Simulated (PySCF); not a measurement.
# Excited-state calculation, with input and output: C₂H₉AsOSi

- system: C₂H₉AsOSi
- method: TDDFT PBE0/6-311G**, vertical, gas phase, core orbitals frozen in the response (PySCF 2.14.0)

The geometry comes from this level: GFN2-xTB. It belongs to a series of runs on one base structure; here: PBE0/6-311G**; 6 states.

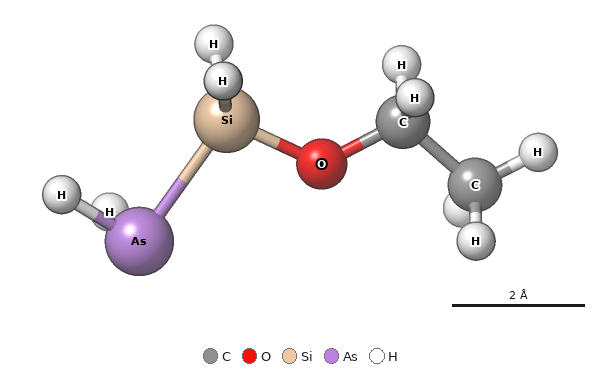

*The input geometry (ball-and-stick view, seen at a tilt).*

Input
```
{"job": {"kind": "uv", "xc": "PBE0", "basis": "6-311G**", "nstates": 6, "ntriplets": 2, "tda": false}, "charge": 0, "multiplicity": 1}
C     -2.273869     0.903108    -0.112238
C     -1.303681    -0.246743     0.105268
O      0.002952     0.184528    -0.137076
Si     1.341947    -0.732939    -0.124808
As     2.901592     0.887238    -0.626271
H     -3.292077     0.573448     0.075059
H     -2.034135     1.722621     0.560455
H     -2.196298     1.261151    -1.135743
H     -1.542045    -1.079376    -0.567354
H     -1.373506    -0.618459     1.134717
H      1.515440    -1.377588     1.190905
H      1.184791    -1.865490    -1.056897
H      3.040539     0.424856    -2.048903
H      4.027672    -0.036830    -0.254331
```

The first line tells a small driver script what to run in PySCF; the rest is the geometry in Å.

Launched with:
```bash
OMP_NUM_THREADS=1 python <driver script> task.json out
```

What the program printed
```
coarse grid: 51536 points
cycle   1  E = -2681.5635095747  dE = -1.942e+00  |g| = 1.696e+00  |ddm| = 2.782e+00
cycle   2  E = -2681.3999579390  dE =  1.636e-01  |g| = 1.362e+00  |ddm| = 1.659e+00
cycle   3  E = -2681.6086315288  dE = -2.087e-01  |g| = 6.455e-01  |ddm| = 1.555e+00
cycle   4  E = -2681.6776744283  dE = -6.904e-02  |g| = 1.234e-01  |ddm| = 4.517e-01
cycle   5  E = -2681.6789564161  dE = -1.282e-03  |g| = 2.913e-02  |ddm| = 7.295e-02
cycle   6  E = -2681.6790783048  dE = -1.219e-04  |g| = 4.551e-03  |ddm| = 2.206e-02
cycle   7  E = -2681.6790837896  dE = -5.485e-06  |g| = 1.141e-03  |ddm| = 6.088e-03
final grid: 106976 points
cycle   8  E = -2681.6791651956  dE =  5.956e-08  |g| = 1.411e-03  |ddm| = 2.849e-03
cycle   9  E = -2681.6791649777  dE =  2.178e-07  |g| = 1.859e-03  |ddm| = 2.873e-03
cycle  10  E = -2681.6791656713  dE = -6.936e-07  |g| = 1.927e-04  |ddm| = 1.547e-03
cycle  11  E = -2681.6791656791  dE = -7.801e-09  |g| = 4.060e-05  |ddm| = 1.648e-04
cycle  12  E = -2681.6791656793  dE = -2.165e-10  |g| = 2.247e-06  |ddm| = 2.618e-05
```

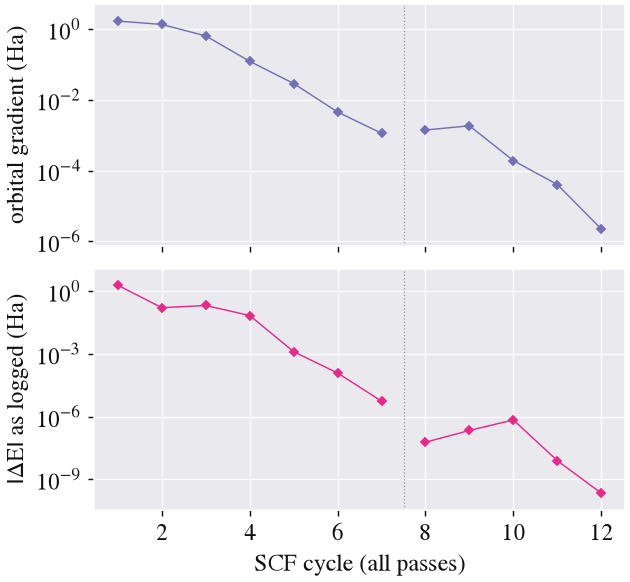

*Convergence of the self-consistent field: orbital gradient and size of the energy change against the SCF cycle. The dotted line marks the change from a coarse to the final integration grid.*

The first 7 cycles use a coarse grid, the final grid takes over at cycle 8, and the field converges after 12 cycles in all.

```
converged SCF energy = -2681.6791656793

Static polarisability (au): isotropic 81.552, principal 69.095 77.450 98.112

Singlet excitations
state   eV       nm        f      main configurations
  1   6.4675    191.7   0.04579   H->L+1 0.70, H->L 0.27
  2   6.7071    184.9   0.00672   H-1->L 0.96
  3   6.7950    182.5   0.21705   H->L 0.62, H->L+1 0.26
  4   7.2187    171.8   0.07820   H->L+2 0.95
  5   7.2798    170.3   0.01541   H-1->L+1 0.94
  6   7.4064    167.4   0.00477   H-2->L 0.92

Triplet excitations (Tamm-Dancoff, eV): 5.5396 5.7002
```

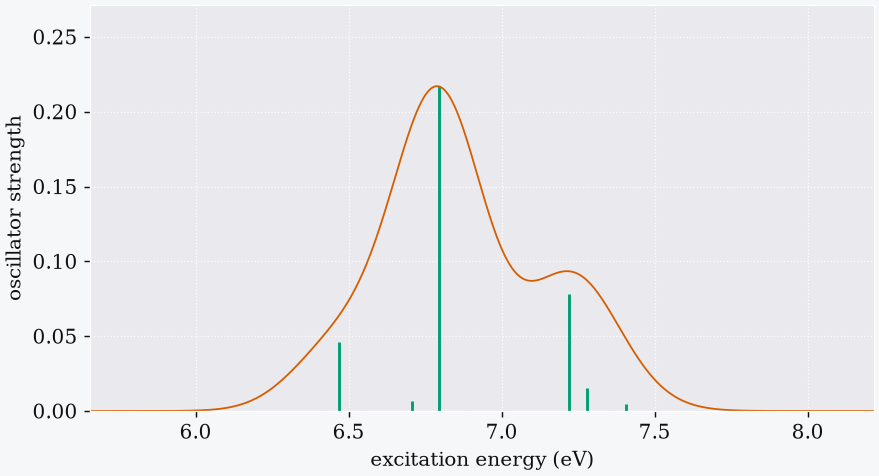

*Computed excitations as sticks (degenerate states added up, dark ones marked on the axis), with a Gaussian envelope of 0.35 eV full width at half maximum, scaled to the tallest.*

Of the 6 states the lowest lies at 6.47 eV (f = 0.046); the strongest line is at 6.79 eV, or 182 nm (f = 0.217).

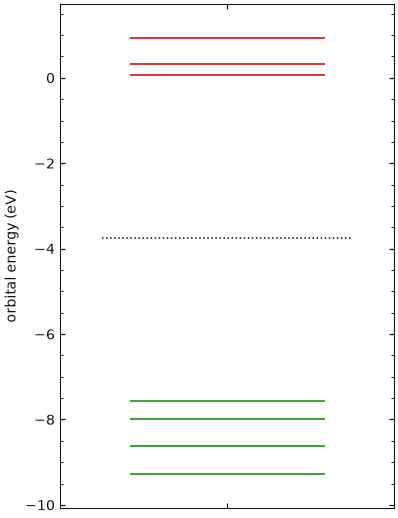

*Orbital energies near the frontier; the dotted line parts filled from empty levels, and levels within 0.02 eV of each other stand side by side.*

Highest filled −7.57 eV, lowest empty 0.06 eV, 7.63 eV apart.

Key numbers

- outcome: converged
- total energy: −2681.679166 hartree
- HOMO: −7.57 eV
- LUMO: 0.06 eV
- dipole moment: 1.23 D
- mean polarisability: 81.55 a.u.
- lowest singlet excitation: 6.47 eV
- hardware: 1 CPU thread, shared host
- wall time: 14 s
- peak memory: 0.78 GiB

Settings chosen away from the usual ones: PBE0/6-311G**; 6 states. Spin–orbit coupling is left out, which matters for the heavy atoms.

Hardware used: one thread of AMD EPYC 9R14. The machine was shared with other jobs.
